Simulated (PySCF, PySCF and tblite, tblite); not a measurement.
# C₅H₁₀O₂S: a path driven as ring inversion, and NMR exchange, part 3 of 3

PySCF and tblite. Atoms count from 0. The steps go on from the part before.

## 16. Single-point energy, saddle of leg 1: PBE0/pcSseg-1

The job: settings as JSON, then the geometry in Å.

```
{"job": {"kind": "sp", "xc": "PBE0", "basis": "pcSseg-1", "pop": false}, "charge": 0, "multiplicity": 1}
O      0.710124     1.769333     1.679210
S      0.648305     1.473391     0.271691
O      1.126941     2.485444    -0.632924
C      1.651589    -0.038501     0.007895
C      0.807536    -1.250187    -0.339471
C     -0.524665    -1.226162     0.408756
C     -1.508491    -0.286599    -0.283564
C     -1.117626     1.177432    -0.131694
H      2.370674     0.211875    -0.766572
H      2.162219    -0.166353     0.959200
H      1.366136    -2.155064    -0.087566
H      0.613416    -1.276457    -1.414156
H     -0.950441    -2.230983     0.427746
H     -0.363832    -0.902698     1.438311
H     -2.509116    -0.433369     0.129378
H     -1.554529    -0.551277    -1.342621
H     -1.625541     1.644604     0.708313
H     -1.302699     1.755571    -1.031932
```

Standard output:

```text
coarse grid: 15432 points
cycle   1  E = -744.2157828618  dE =  1.760e+00  |g| = 1.152e+00  |ddm| = 3.965e+00
cycle   2  E = -743.5994030389  dE =  6.164e-01  |g| = 2.161e+00  |ddm| = 2.875e+00
cycle   3  E = -744.4518360815  dE = -8.524e-01  |g| = 2.002e-01  |ddm| = 2.081e+00
cycle   4  E = -744.4604132006  dE = -8.577e-03  |g| = 7.938e-02  |ddm| = 2.369e-01
cycle   5  E = -744.4619275241  dE = -1.514e-03  |g| = 1.007e-02  |ddm| = 6.796e-02
cycle   6  E = -744.4619491059  dE = -2.158e-05  |g| = 3.264e-03  |ddm| = 1.341e-02
cycle   7  E = -744.4619514388  dE = -2.333e-06  |g| = 5.729e-04  |ddm| = 3.718e-03
final grid: 143928 points
cycle   8  E = -744.5340154193  dE = -3.309e-05  |g| = 1.212e-02  |ddm| = 3.239e-02
cycle   9  E = -744.5339710610  dE =  4.436e-05  |g| = 1.891e-02  |ddm| = 2.595e-02
cycle  10  E = -744.5340470649  dE = -7.600e-05  |g| = 2.410e-03  |ddm| = 1.674e-02
cycle  11  E = -744.5340481360  dE = -1.071e-06  |g| = 2.157e-04  |ddm| = 1.901e-03
cycle  12  E = -744.5340481462  dE = -1.023e-08  |g| = 6.995e-05  |ddm| = 2.843e-04
cycle  13  E = -744.5340481470  dE = -7.597e-10  |g| = 3.704e-05  |ddm| = 9.021e-05
cycle  14  E = -744.5340481472  dE = -2.399e-10  |g| = 1.119e-05  |ddm| = 3.511e-05
converged SCF energy = -744.5340481472
```

Run time: 8.1 s. Hardware: 1 thread of AMD EPYC 9R45, shared host; peak memory 0.67 GiB.

In short: HOMO -7.88 eV, LUMO 0.63 eV; dipole 5.32 D.

Single-point energy, minimum 1: PBE0/pcSseg-1:

The job: settings as JSON, then the geometry in Å.

```
{"job": {"kind": "sp", "xc": "PBE0", "basis": "pcSseg-1", "pop": false}, "charge": 0, "multiplicity": 1}
O      0.528518     2.334431     1.281920
S      0.639474     1.547727     0.082904
O      1.320134     2.136128    -1.039268
C      1.451161    -0.038684     0.485338
C      0.857779    -1.067606    -0.451962
C     -0.587968    -1.407634    -0.074270
C     -1.382173    -0.180148     0.384890
C     -1.038280     1.044068    -0.434984
H      2.511465     0.118469     0.309757
H      1.274177    -0.253999     1.534067
H      1.458140    -1.980185    -0.450268
H      0.898976    -0.651614    -1.460842
H     -1.078604    -1.859409    -0.938541
H     -0.592858    -2.148093     0.727881
H     -1.154110     0.051480     1.427461
H     -2.451256    -0.395803     0.324278
H     -1.683920     1.887907    -0.209644
H     -1.023342     0.860092    -1.504284
```

Standard output:

```text
coarse grid: 15432 points
cycle   1  E = -744.2281000872  dE =  1.786e+00  |g| = 1.140e+00  |ddm| = 3.983e+00
cycle   2  E = -743.6425019881  dE =  5.856e-01  |g| = 2.119e+00  |ddm| = 2.816e+00
cycle   3  E = -744.4591317228  dE = -8.166e-01  |g| = 2.013e-01  |ddm| = 2.034e+00
cycle   4  E = -744.4678162377  dE = -8.685e-03  |g| = 7.717e-02  |ddm| = 2.366e-01
cycle   5  E = -744.4692333385  dE = -1.417e-03  |g| = 9.901e-03  |ddm| = 6.674e-02
cycle   6  E = -744.4692541536  dE = -2.082e-05  |g| = 3.138e-03  |ddm| = 1.327e-02
cycle   7  E = -744.4692563494  dE = -2.196e-06  |g| = 4.379e-04  |ddm| = 3.636e-03
final grid: 143928 points
cycle   8  E = -744.5427753887  dE = -4.761e-05  |g| = 1.212e-02  |ddm| = 3.909e-02
cycle   9  E = -744.5427308551  dE =  4.453e-05  |g| = 1.894e-02  |ddm| = 2.583e-02
cycle  10  E = -744.5428069502  dE = -7.610e-05  |g| = 2.452e-03  |ddm| = 1.691e-02
cycle  11  E = -744.5428080442  dE = -1.094e-06  |g| = 2.865e-04  |ddm| = 1.996e-03
cycle  12  E = -744.5428080624  dE = -1.822e-08  |g| = 6.912e-05  |ddm| = 3.649e-04
cycle  13  E = -744.5428080633  dE = -8.972e-10  |g| = 2.433e-05  |ddm| = 8.921e-05
converged SCF energy = -744.5428080633
```

It took 7.5 s on 1 thread of AMD EPYC 9R45, shared host; peak memory 0.66 GiB.

This run: HOMO -7.96 eV, LUMO 0.74 eV; dipole 5.26 D.

## 17. Single-point energy, saddle of leg 2: PBE0/pcSseg-1

The job: settings as JSON, then the geometry in Å.

```
{"job": {"kind": "sp", "xc": "PBE0", "basis": "pcSseg-1", "pop": false}, "charge": 0, "multiplicity": 1}
O      0.892904     2.656871     0.635784
S      0.629102     1.506697    -0.187607
O      1.027491     1.575206    -1.567413
C      1.408007     0.049467     0.568695
C      0.982987    -1.168700    -0.226490
C     -0.545693    -1.298734    -0.387683
C     -1.353776    -0.283941     0.421152
C     -1.157086     1.122541    -0.110344
H      2.481366     0.210416     0.514910
H      1.099548     0.031508     1.608953
H      1.388721    -2.063649     0.250999
H      1.438133    -1.086614    -1.213899
H     -0.807869    -1.172174    -1.439115
H     -0.855493    -2.303612    -0.095449
H     -1.079909    -0.329649     1.476126
H     -2.413859    -0.543654     0.353071
H     -1.610392     1.876312     0.526727
H     -1.524180     1.221710    -1.128418
```

Standard output:

```text
coarse grid: 15432 points
cycle   1  E = -744.2266853170  dE =  1.772e+00  |g| = 1.140e+00  |ddm| = 4.000e+00
cycle   2  E = -743.6392792673  dE =  5.874e-01  |g| = 2.121e+00  |ddm| = 2.812e+00
cycle   3  E = -744.4581110351  dE = -8.188e-01  |g| = 1.995e-01  |ddm| = 2.029e+00
cycle   4  E = -744.4666447782  dE = -8.534e-03  |g| = 7.681e-02  |ddm| = 2.327e-01
cycle   5  E = -744.4680487817  dE = -1.404e-03  |g| = 9.948e-03  |ddm| = 6.592e-02
cycle   6  E = -744.4680687942  dE = -2.001e-05  |g| = 3.712e-03  |ddm| = 1.294e-02
cycle   7  E = -744.4680713165  dE = -2.522e-06  |g| = 1.429e-03  |ddm| = 4.069e-03
final grid: 143928 points
cycle   8  E = -744.5407667082  dE = -3.857e-05  |g| = 1.295e-02  |ddm| = 3.948e-02
cycle   9  E = -744.5407133463  dE =  5.336e-05  |g| = 2.062e-02  |ddm| = 2.796e-02
cycle  10  E = -744.5408022925  dE = -8.895e-05  |g| = 2.643e-03  |ddm| = 1.835e-02
cycle  11  E = -744.5408035848  dE = -1.292e-06  |g| = 3.050e-04  |ddm| = 2.129e-03
cycle  12  E = -744.5408035992  dE = -1.437e-08  |g| = 1.893e-04  |ddm| = 4.133e-04
cycle  13  E = -744.5408036052  dE = -5.965e-09  |g| = 6.060e-05  |ddm| = 1.846e-04
cycle  14  E = -744.5408036058  dE = -6.639e-10  |g| = 9.887e-06  |ddm| = 5.581e-05
converged SCF energy = -744.5408036058
```

Wall time 8.3 s (1 thread of AMD EPYC 9R45, shared host); peak memory 0.69 GiB.

In short: HOMO -7.93 eV, LUMO 0.77 eV; dipole 5.24 D.

Single-point energy, minimum 2: PBE0/pcSseg-1:

The job: settings as JSON, then the geometry in Å.

```
{"job": {"kind": "sp", "xc": "PBE0", "basis": "pcSseg-1", "pop": false}, "charge": 0, "multiplicity": 1}
O      1.001243     2.680109     0.315495
S      0.595541     1.452379    -0.315430
O      0.792792     1.345965    -1.735248
C      1.424042     0.071047     0.525618
C      0.953150    -1.246432    -0.070680
C     -0.502885    -1.179821    -0.546934
C     -1.375273    -0.324004     0.372857
C     -1.166355     1.151604     0.070043
H      2.493884     0.222809     0.416086
H      1.153992     0.189657     1.571083
H      1.066529    -2.035262     0.677622
H      1.583512    -1.503753    -0.922049
H     -0.530911    -0.746999    -1.547172
H     -0.902020    -2.193674    -0.605994
H     -1.134358    -0.538835     1.415823
H     -2.428116    -0.575377     0.225149
H     -1.419530     1.801165     0.902290
H     -1.710632     1.460849    -0.818501
```

Standard output:

```text
coarse grid: 15432 points
cycle   1  E = -744.2272654496  dE =  1.783e+00  |g| = 1.139e+00  |ddm| = 3.999e+00
cycle   2  E = -743.6412380818  dE =  5.860e-01  |g| = 2.118e+00  |ddm| = 2.845e+00
cycle   3  E = -744.4579995868  dE = -8.168e-01  |g| = 2.007e-01  |ddm| = 2.057e+00
cycle   4  E = -744.4666379647  dE = -8.638e-03  |g| = 7.706e-02  |ddm| = 2.347e-01
cycle   5  E = -744.4680445897  dE = -1.407e-03  |g| = 1.048e-02  |ddm| = 6.648e-02
cycle   6  E = -744.4680640967  dE = -1.951e-05  |g| = 5.042e-03  |ddm| = 1.336e-02
cycle   7  E = -744.4680684250  dE = -4.328e-06  |g| = 1.790e-03  |ddm| = 5.146e-03
final grid: 143928 points
cycle   8  E = -744.5403677261  dE = -3.292e-05  |g| = 1.393e-02  |ddm| = 3.698e-02
cycle   9  E = -744.5403047461  dE =  6.298e-05  |g| = 2.236e-02  |ddm| = 3.091e-02
cycle  10  E = -744.5404086011  dE = -1.039e-04  |g| = 2.818e-03  |ddm| = 2.024e-02
cycle  11  E = -744.5404100821  dE = -1.481e-06  |g| = 3.082e-04  |ddm| = 2.304e-03
cycle  12  E = -744.5404100962  dE = -1.402e-08  |g| = 2.008e-04  |ddm| = 4.330e-04
cycle  13  E = -744.5404101031  dE = -6.911e-09  |g| = 6.031e-05  |ddm| = 1.965e-04
cycle  14  E = -744.5404101037  dE = -6.596e-10  |g| = 1.056e-05  |ddm| = 5.712e-05
converged SCF energy = -744.5404101037
```

It took 8.7 s on 1 thread of AMD EPYC 9R45, shared host; peak memory 0.67 GiB.

This run: HOMO -7.93 eV, LUMO 0.82 eV; dipole 5.13 D.

## 18. Barriers, rates and exchange

The job: settings as JSON, then the geometry in Å.

```
{"job": {"smiles": "O=S1(=O)CCCCC1", "charge": 0, "mult": 1, "motion": "ring", "what": "6-membered ring", "atoms": [1, 3, 4, 5, 6, 7], "ring": [1, 3, 4, 5, 6, 7], "study": "path", "level": {"kind": "nmr", "xc": "PBE0", "basis": "pcSseg-1"}, "fields": [200, 360, 900], "first": 3, "seed": 999, "kind": "path"}, "charge": 0, "multiplicity": 1}
O      1.037313     2.677520     0.538006
S      0.596135     1.518576    -0.191108
O      0.642122     1.577372    -1.626675
C      1.533556     0.065537     0.368621
C      0.914993    -1.155163    -0.281154
C     -0.534755    -1.359725     0.156026
C     -1.448511    -0.231344    -0.319917
C     -1.093380     1.092222     0.325828
H      2.566512     0.216247     0.066752
H      1.464287     0.054742     1.452828
H      1.501370    -2.043893    -0.033836
H      0.949766    -1.015011    -1.363261
H     -0.896809    -2.303396    -0.256941
H     -0.582494    -1.435955     1.245458
H     -2.488813    -0.484062    -0.099121
H     -1.348388    -0.116788    -1.400973
H     -1.080990     1.048927     1.411382
H     -1.740672     1.900511    -0.003572
```

Standard output:

```text
stationary points (kcal/mol above the start)
  n  kind          group   xTB      DFT    lowest mode
  0  minimum      Cs       0.00     0.00     115.3
  1  saddle       C1       6.99    10.72     -87.4
  2  intermediate C2       2.57     5.00      71.8
  3  saddle       C1       5.04     6.30     -89.9
  4  intermediate C1       4.30     6.47     103.4
  5  saddle       C1       6.99    10.71     -87.5
  6  minimum      Cs       0.00     0.00     116.0

GFN2-xTB energies: T/K, barrier G, reaction G (kcal/mol), k forward, k back (1/s)
 150.00     6.86     0.00        432        438
 200.00     6.90     0.00   1.63e+05   1.65e+05
 250.00     6.96     0.00    5.7e+06   5.75e+06
 298.15     7.05     0.00   5.62e+07   5.66e+07
 350.00     7.16     0.00   3.23e+08   3.25e+08
 400.00     7.29     0.00   1.13e+09   1.13e+09
 500.00     7.59     0.00   6.38e+09   6.41e+09

PBE0/pcSseg-1 + D3(BJ) energies: T/K, barrier G, reaction G (kcal/mol), k forward, k back (1/s)
 150.00    10.58     0.00    0.00158     0.0016
 200.00    10.62     0.00       13.7       13.8
 250.00    10.69     0.00   3.15e+03   3.18e+03
 298.15    10.77     0.00   1.05e+05   1.06e+05
 350.00    10.89     0.00   1.56e+06   1.56e+06
 400.00    11.01     0.00   1.07e+07   1.08e+07
 500.00    11.31     0.00   1.58e+08   1.58e+08
```

Barriers by level (kcal/mol; entropies in cal/(mol K)). Zero-point and thermal terms come from xTB in every row. ΔG‡ leaves symmetry out; the rate counts equivalent paths (a factor of 2 or 4) and all 3 saddles; effective ΔG‡, where given, is the barrier that would give that rate by Eyring's equation alone:

| level | ΔE‡ | with zero-point | ΔH‡ | ΔS‡ | ΔG‡ (298 K) | ΔE of reaction | k at 298 K (1/s) | effective ΔG‡ |
| --- | --- | --- | --- | --- | --- | --- | --- | --- |
| GFN2-xTB | 6.99 | 6.89 | 6.62 | -1.4 | 7.05 | 0.00 | 5.6e+07 | 6.88 |
| PBE0/pcSseg-1 + D3(BJ) | 10.71 | 10.62 | 10.34 | -1.4 | 10.77 | 0.00 | 1e+05 | 10.60 |

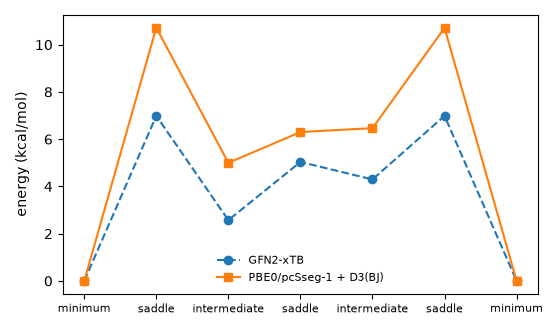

The xTB stationary points, at both levels.

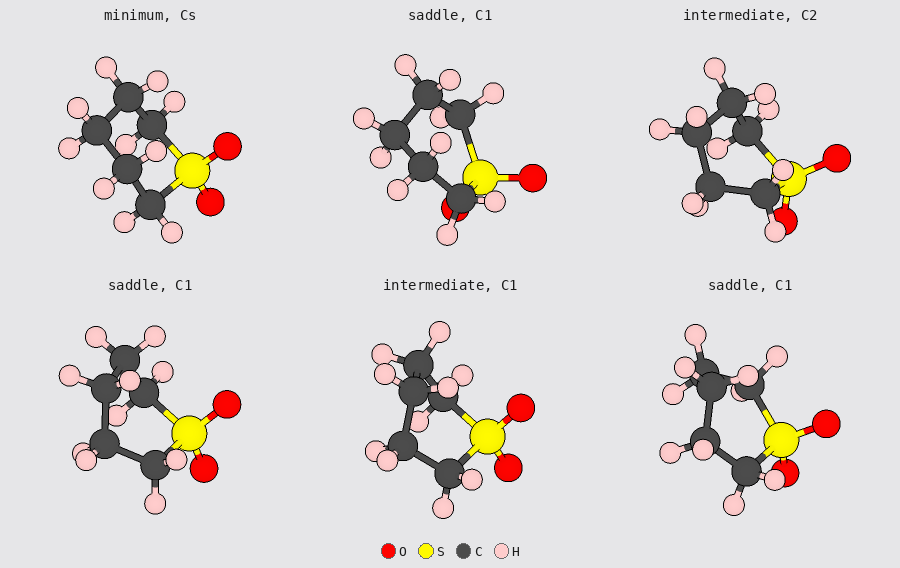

The stationary points in order.

Sites that the driver pairs across this motion, and where their lines would merge (no couplings; faster rotations, inversion at nitrogen or exchange between molecules can average them sooner):

| nucleus | sites: shielding (ppm) | proton frequency (MHz) | spread (Hz) | coalescence (K) | lines at 298 K |
| --- | --- | --- | --- | --- | --- |
| 17O | O0: 126.3; O2: 143.9 | 200 | 478 | 238 | 1 |
| 17O | O0: 126.3; O2: 143.9 | 360 | 860 | 244 | 1 |
| 17O | O0: 126.3; O2: 143.9 | 900 | 2151 | 255 | 1 |
| 1H | H12: 29.91; H13: 30.67 | 200 | 152 | 227 | 1 |
| 1H | H12: 29.91; H13: 30.67 | 360 | 273 | 232 | 1 |
| 1H | H12: 29.91; H13: 30.67 | 900 | 683 | 242 | 1 |
| 1H | H8, H17: 28.76; H9, H16: 29.16 | 200 | 81 | 221 | 1 |
| 1H | H8, H17: 28.76; H9, H16: 29.16 | 360 | 146 | 226 | 1 |
| 1H | H8, H17: 28.76; H9, H16: 29.16 | 900 | 365 | 235 | 1 |
| 1H | H10, H14: 29.76; H11, H15: 29.64 | 200 | 26 | 211 | 1 |
| 1H | H10, H14: 29.76; H11, H15: 29.64 | 360 | 47 | 216 | 1 |
| 1H | H10, H14: 29.76; H11, H15: 29.64 | 900 | 117 | 224 | 1 |

Lines of quadrupolar nuclei are broad, so their coalescence could hardly be seen.

## 19. Outcome

What follows sums up all 3 parts.

```
                               quantity                               value
       barrier (PBE0/pcSseg-1 + D3(BJ))  ΔE‡ 10.7, ΔG‡(298 K) 10.8 kcal/mol
                     barrier (GFN2-xTB)                    ΔE‡ 7.0 kcal/mol
                          rate at 298 K                           1e+05 s⁻¹
                        end of the path   the start, renumbered or mirrored
                  coalescence of 1H H12                    242 K at 900 MHz
stages that failed or stayed incomplete                                   1
```

In words: A saddle search ended well below the top of its band, so the motion through it may differ from the one first driven. The barrier is 10.7 kcal/mol at the DFT level (xTB: 7.0); with thermal terms and the count of paths the DFT value gives a rate of 1e+05 s⁻¹ at 298 K. An error of 1.4 kcal/mol changes that rate tenfold. The 1H lines of H12 and its partners, 683 Hz apart at 900 MHz, merge at 242 K, so by this path alone the exchange at 298 K is fast for them; other paths were not followed. It was not proven that each saddle links the two ends.
